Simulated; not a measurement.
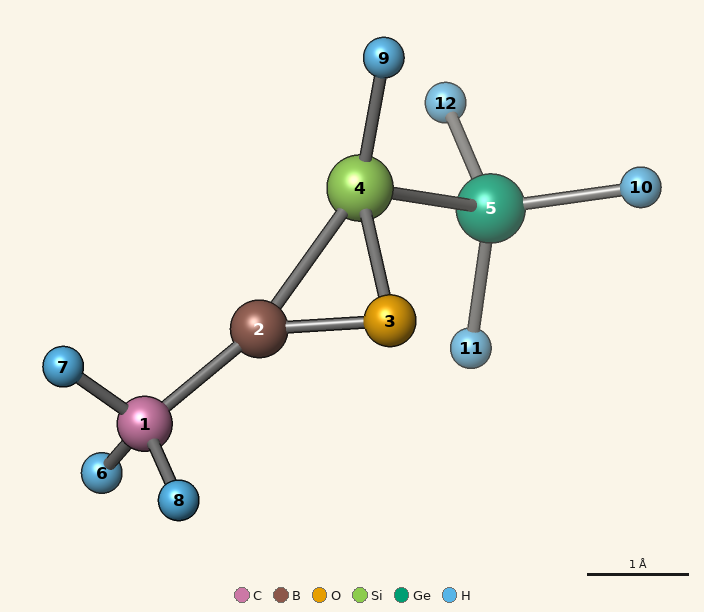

Orthographic view. Depth is shown by fading: the farther an atom, the more it takes the colour of the background. The geometry was computed by an optimisation with PBE0-D4/def2-TZVP. No frequency run is at hand to confirm it as a minimum.

Write a Z-matrix (Å, degrees) in the order of the atom numbers, with these reference atoms: 2 to 1; 3 to 2, 1; 4 to 3, 2, 1; 5 to 4, 3, 2; 6 to 1, 2, 3; 7 to 1, 6, 2; 8 to 1, 7, 6; 9 to 4, 3, 2; 10 to 5, 4, 9; 11 to 5, 10, 4; 12 to 5, 11, 10.

```
C  
B    1   1.545
O    2   1.342   1   134.1
Si   3   1.762   2    74.9   1   180.0
Ge   4   2.374   3   111.8   2  -119.5
H    1   1.094   2   110.1   3  -121.1
H    1   1.094   6   106.2   2   119.3
H    1   1.093   7   109.0   6  -117.3
H    4   1.488   3   109.8   2   116.0
H    5   1.539   4   111.8   9    55.0
H    5   1.537  10   108.8   4  -121.5
H    5   1.539  11   108.6  10   117.6
```

Cost: the PBE0-D4/def2-TZVP relaxation behind this (12 atoms in its input) took 69 s (wall time) on 4 threads of Arm Neoverse V2. Command: `dft run in.yaml --threads 4 --pin off --events-out ev --progress --plain --max-ram 10444MiB`. The host was shared, and the program was a development build.
